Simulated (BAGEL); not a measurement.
# doublet GaSiH5S+: levels of theory compared

We compute a comparison of 3 runs (ROHF/6-31G*, UHF/6-31G*, ROHF/cc-pVDZ) of doublet GaSiH5S+. 

Program for the calculation: BAGEL 1.2.2.

3 further runs of the same task are left out: 3 that didn't finish. Runs told in other sessions of the task aren't counted.

**1. The system as given**

GaSiH5S+: 8 atoms, total charge +1, spin state doublet. SMILES of the parent species: `[SiH3][GaH][SH]`. The shape comes from GFN2-xTB, which is rough for such elements, and wasn't checked as a minimum. This is one conformer, not always the lowest. That shape belongs to the parent species and isn't relaxed for this state.

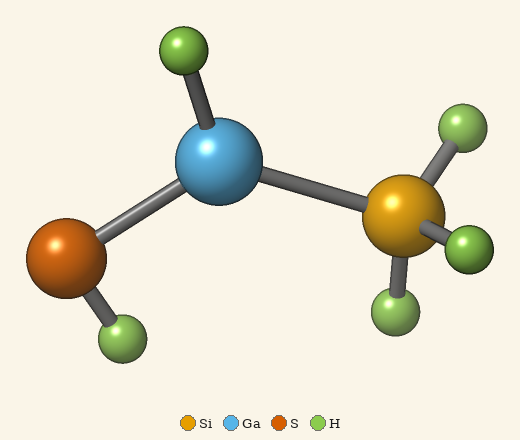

The structure, seen from a chosen angle (silicon amber, gallium blue, sulfur orange, hydrogen green).

**2. A single-point energy at ROHF/6-31G(d) (density fitting with qzvpp-jkfit, spherical functions) (run 1)**

File job.json:

```json
{ "bagel" : [

{
  "title" : "molecule",
  "basis" : "6-31gs.json",
  "df_basis" : "qzvpp-jkfit",
  "angstrom" : "true",
  "geometry" : [
    { "atom" : "Si", "xyz" : [      -0.779950,       0.905280,      -0.704400 ] },
    { "atom" : "Ga", "xyz" : [       0.908330,      -0.062100,       0.734600 ] },
    { "atom" : "S", "xyz" : [       1.161860,      -2.252020,       1.128710 ] },
    { "atom" : "H", "xyz" : [      -1.736630,      -0.161580,      -1.068390 ] },
    { "atom" : "H", "xyz" : [      -0.206750,       1.435250,      -1.952540 ] },
    { "atom" : "H", "xyz" : [      -1.531460,       1.978870,      -0.038070 ] },
    { "atom" : "H", "xyz" : [       2.034010,       0.737720,       1.574440 ] },
    { "atom" : "H", "xyz" : [       0.150580,      -2.581430,       0.325670 ] }
  ]
},

{ "title" : "rohf", "charge" : 1, "nopen" : 1 },

{ "title" : "print", "file" : "orbitals.molden", "orbitals" : "true" }

]}
```

The basis set 6-31G* is read from a file made from the Basis Set Exchange's data (not shown).

Command:

```
$ BAGEL_NUM_THREADS=1 BAGEL job.json > job.out
```

The program printed:

```text
* using 1 threads per process

  ===============================================================
  ===============================================================

  *** Geometry ***

  { "atom" : "Si", "xyz" : [     -1.473892,      1.710731,     -1.331123 ] },
  { "atom" : "Ga", "xyz" : [      1.716495,     -0.117352,      1.388193 ] },
  { "atom" : "S", "xyz" : [      2.195597,     -4.255701,      2.132953 ] },
  { "atom" : "H", "xyz" : [     -3.281755,     -0.305342,     -2.018964 ] },
  { "atom" : "H", "xyz" : [     -0.390701,      2.712229,     -3.689766 ] },
  { "atom" : "H", "xyz" : [     -2.894040,      3.739522,     -0.071942 ] },
  { "atom" : "H", "xyz" : [      3.843722,      1.394089,      2.975260 ] },
  { "atom" : "H", "xyz" : [      0.284555,     -4.878196,      0.615427 ] },

  Number of auxiliary basis functions:      612

  Since a DF basis is specified, we compute 2- and 3-index integrals:
    o Being stored without compression. Storage requirement is 0.030 GB

  Number of basis functions:       78
  Number of electrons      :       66

    * METHOD: MOLECULE                             0.44

  *** Open-shell HF ***

  === Nuclear Repulsion ===
   307.2694076082

      * DIIS with orbital gradients will be used.

  === ROHF iteration (6-31gs.json) ===
      0      -2611.84098597          0.02231606           0.28
      1      -2611.94136431          0.01358791           0.27
      2      -2611.96078402          0.00903276           0.27
      3      -2611.97053473          0.00159426           0.27
      4      -2611.97156184          0.00094858           0.28
      5      -2611.97218132          0.00049285           0.28
      6      -2611.97246892          0.00017272           0.28
      7      -2611.97259447          0.00007780           0.28
      8      -2611.97262563          0.00004909           0.27
      9      -2611.97263224          0.00002429           0.28
     10      -2611.97263228          0.00000889           0.27
     11      -2611.97263113          0.00000386           0.28
     12      -2611.97263002          0.00000107           0.28
     13      -2611.97262982          0.00000043           0.28
     14      -2611.97262969          0.00000018           0.27
     15      -2611.97262970          0.00000007           0.27
     16      -2611.97262969          0.00000005           0.27
     17      -2611.97262969          0.00000002           0.28
     18      -2611.97262969          0.00000001           0.28
    * SCF iteration converged.

    * S^2 (ROHF) is 0.7500

    * Permanent dipole moment:
           (    1.065282,    -1.228258,     0.978750) a.u.

    * METHOD: ROHF                                 5.54

    * METHOD: PRINT                                0.01

  ===============================================================
```

Run time: 6.3 s. Hardware: 1 thread of Arm Neoverse V2, shared host; peak memory 0.15 GiB.

**3. A single-point energy at UHF/6-31G(d) (density fitting with qzvpp-jkfit, spherical functions) (run 2)**

File input.json:

```json
{ "bagel": [

{
  "title": "molecule",
  "basis": "6-31gs.json",
  "df_basis": "qzvpp-jkfit",
  "angstrom": "true",
  "geometry": [
    { "atom": "Si", "xyz": [      -0.779950,       0.905280,      -0.704400 ] },
    { "atom": "Ga", "xyz": [       0.908330,      -0.062100,       0.734600 ] },
    { "atom": "S", "xyz": [       1.161860,      -2.252020,       1.128710 ] },
    { "atom": "H", "xyz": [      -1.736630,      -0.161580,      -1.068390 ] },
    { "atom": "H", "xyz": [      -0.206750,       1.435250,      -1.952540 ] },
    { "atom": "H", "xyz": [      -1.531460,       1.978870,      -0.038070 ] },
    { "atom": "H", "xyz": [       2.034010,       0.737720,       1.574440 ] },
    { "atom": "H", "xyz": [       0.150580,      -2.581430,       0.325670 ] }
  ]
},

{
  "title": "uhf",
  "charge": 1,
  "nopen": 1
},

{
  "title": "print",
  "file": "orbitals.molden",
  "orbitals": "true"
}

]}
```

The basis set 6-31G* is read from a file made from the Basis Set Exchange's data (not shown).

Command:

```
$ BAGEL_NUM_THREADS=1 BAGEL input.json > input.out
```

The program printed:

```text
* using 1 threads per process

  ===============================================================
  ===============================================================

  *** Geometry ***

  { "atom" : "Si", "xyz" : [     -1.473892,      1.710731,     -1.331123 ] },
  { "atom" : "Ga", "xyz" : [      1.716495,     -0.117352,      1.388193 ] },
  { "atom" : "S", "xyz" : [      2.195597,     -4.255701,      2.132953 ] },
  { "atom" : "H", "xyz" : [     -3.281755,     -0.305342,     -2.018964 ] },
  { "atom" : "H", "xyz" : [     -0.390701,      2.712229,     -3.689766 ] },
  { "atom" : "H", "xyz" : [     -2.894040,      3.739522,     -0.071942 ] },
  { "atom" : "H", "xyz" : [      3.843722,      1.394089,      2.975260 ] },
  { "atom" : "H", "xyz" : [      0.284555,     -4.878196,      0.615427 ] },

  Number of auxiliary basis functions:      612

  Since a DF basis is specified, we compute 2- and 3-index integrals:
    o Being stored without compression. Storage requirement is 0.030 GB

  Number of basis functions:       78
  Number of electrons      :       66

    * METHOD: MOLECULE                             0.44

  *** Open-shell HF ***

  === Nuclear Repulsion ===
   307.2694076082

      * DIIS with orbital gradients will be used.

  === UHF iteration (6-31gs.json) ===
      0      -2611.84098597          0.02231606           0.28
      1      -2611.94675820          0.01339537           0.28
      2      -2611.96647646          0.00885115           0.28
      3      -2611.97531507          0.00129346           0.28
      4      -2611.97602481          0.00059171           0.28
      5      -2611.97626090          0.00019381           0.28
      6      -2611.97630597          0.00008491           0.28
      7      -2611.97631951          0.00005650           0.28
      8      -2611.97632741          0.00005190           0.27
      9      -2611.97634349          0.00004810           0.28
     10      -2611.97636240          0.00004337           0.27
     11      -2611.97640252          0.00003992           0.27
     12      -2611.97642537          0.00003455           0.28
     13      -2611.97643477          0.00002594           0.28
     14      -2611.97645009          0.00002508           0.27
     15      -2611.97645747          0.00001308           0.27
[... 33 lines of this table left out ...]
     49      -2611.97646950          0.00000006           0.27
     50      -2611.97646950          0.00000006           0.28
     51      -2611.97646950          0.00000006           0.28
     52      -2611.97646950          0.00000005           0.28
     53      -2611.97646950          0.00000003           0.28
     54      -2611.97646950          0.00000002           0.28
     55      -2611.97646950          0.00000001           0.27
     56      -2611.97646950          0.00000001           0.28
    * SCF iteration converged.

    * S^2 (UHF) is 0.7842

    * Permanent dipole moment:
           (    0.968960,    -0.956125,     0.881268) a.u.

    * METHOD: UHF                                 16.08

    * METHOD: PRINT                                0.01

  ===============================================================
```

Wall time 17 s (1 thread of Arm Neoverse V2, shared host); peak memory 0.15 GiB.

**4. A single-point energy at ROHF/cc-pVDZ (density fitting with qzvpp-jkfit) (run 3)**

File input.json:

```json
{ "bagel" : [

{
  "title" : "molecule",
  "basis" : "cc-pvdz.json",
  "df_basis" : "qzvpp-jkfit",
  "angstrom" : "true",
  "geometry" : [
    { "atom" : "Si", "xyz" : [      -0.779950,       0.905280,      -0.704400 ] },
    { "atom" : "Ga", "xyz" : [       0.908330,      -0.062100,       0.734600 ] },
    { "atom" : "S", "xyz" : [       1.161860,      -2.252020,       1.128710 ] },
    { "atom" : "H", "xyz" : [      -1.736630,      -0.161580,      -1.068390 ] },
    { "atom" : "H", "xyz" : [      -0.206750,       1.435250,      -1.952540 ] },
    { "atom" : "H", "xyz" : [      -1.531460,       1.978870,      -0.038070 ] },
    { "atom" : "H", "xyz" : [       2.034010,       0.737720,       1.574440 ] },
    { "atom" : "H", "xyz" : [       0.150580,      -2.581430,       0.325670 ] }
  ]
},

{ "title" : "rohf", "charge" : 1, "nopen" : 1 },

{ "title" : "print", "file" : "orbitals.molden", "orbitals" : "true" }

]}
```

The basis set cc-pVDZ is read from a file made from the Basis Set Exchange's data (not shown).

Command:

```
$ BAGEL_NUM_THREADS=1 BAGEL input.json > input.out
```

The program printed:

```text
* using 1 threads per process

  ===============================================================
  ===============================================================

  *** Geometry ***

  { "atom" : "Si", "xyz" : [     -1.473892,      1.710731,     -1.331123 ] },
  { "atom" : "Ga", "xyz" : [      1.716495,     -0.117352,      1.388193 ] },
  { "atom" : "S", "xyz" : [      2.195597,     -4.255701,      2.132953 ] },
  { "atom" : "H", "xyz" : [     -3.281755,     -0.305342,     -2.018964 ] },
  { "atom" : "H", "xyz" : [     -0.390701,      2.712229,     -3.689766 ] },
  { "atom" : "H", "xyz" : [     -2.894040,      3.739522,     -0.071942 ] },
  { "atom" : "H", "xyz" : [      3.843722,      1.394089,      2.975260 ] },
  { "atom" : "H", "xyz" : [      0.284555,     -4.878196,      0.615427 ] },

  Number of auxiliary basis functions:      612

  Since a DF basis is specified, we compute 2- and 3-index integrals:
    o Being stored without compression. Storage requirement is 0.038 GB

  Number of basis functions:       88
  Number of electrons      :       66

    * METHOD: MOLECULE                             0.42

  *** Open-shell HF ***

  === Nuclear Repulsion ===
   307.2694076082

      * DIIS with orbital gradients will be used.

  === ROHF iteration (cc-pvdz.json) ===
      0      -2612.18290404          0.01395330           0.32
      1      -2612.25268394          0.00645141           0.32
      2      -2612.26321399          0.00293006           0.32
      3      -2612.26632036          0.00143160           0.32
      4      -2612.26767236          0.00064229           0.32
      5      -2612.26824127          0.00025140           0.32
      6      -2612.26843368          0.00011861           0.32
      7      -2612.26849239          0.00007211           0.32
      8      -2612.26850803          0.00003355           0.32
      9      -2612.26851221          0.00001187           0.34
     10      -2612.26851306          0.00000358           0.33
     11      -2612.26851108          0.00000092           0.32
     12      -2612.26851037          0.00000047           0.32
     13      -2612.26851031          0.00000020           0.32
     14      -2612.26851033          0.00000012           0.33
     15      -2612.26851033          0.00000008           0.32
     16      -2612.26851033          0.00000005           0.32
     17      -2612.26851034          0.00000003           0.32
     18      -2612.26851034          0.00000001           0.33
     19      -2612.26851034          0.00000001           0.32
    * SCF iteration converged.

    * S^2 (ROHF) is 0.7500

    * Permanent dipole moment:
           (    1.092351,    -1.217735,     0.994778) a.u.

    * METHOD: ROHF                                 6.77

    * METHOD: PRINT                                0.01

  ===============================================================
```

Wall time 7.5 s (1 thread of Arm Neoverse V2, shared host); peak memory 0.16 GiB.

**5. The series**

```tsv
run	level	energy (Eh)	⟨S²⟩	wall time
1	ROHF/6-31G* (density fitting with qzvpp-jkfit, spherical functions)	-2611.972630	0.750	6.3 s
2	UHF/6-31G* (density fitting with qzvpp-jkfit, spherical functions)	-2611.976469	0.784	17 s
3	ROHF/cc-pVDZ (density fitting with qzvpp-jkfit)	-2612.268510	0.750	7.5 s
```

**6. What came out**

```
           quantity           value
run 3: total energy  -2612.26851 Eh
        run 3: ⟨S²⟩           0.750
```

In words: Over the runs the total energy spans 8.051 eV, nearly all of it from run 3, which stands apart from the rest. All runs together took 31 s, the longest 17 s.
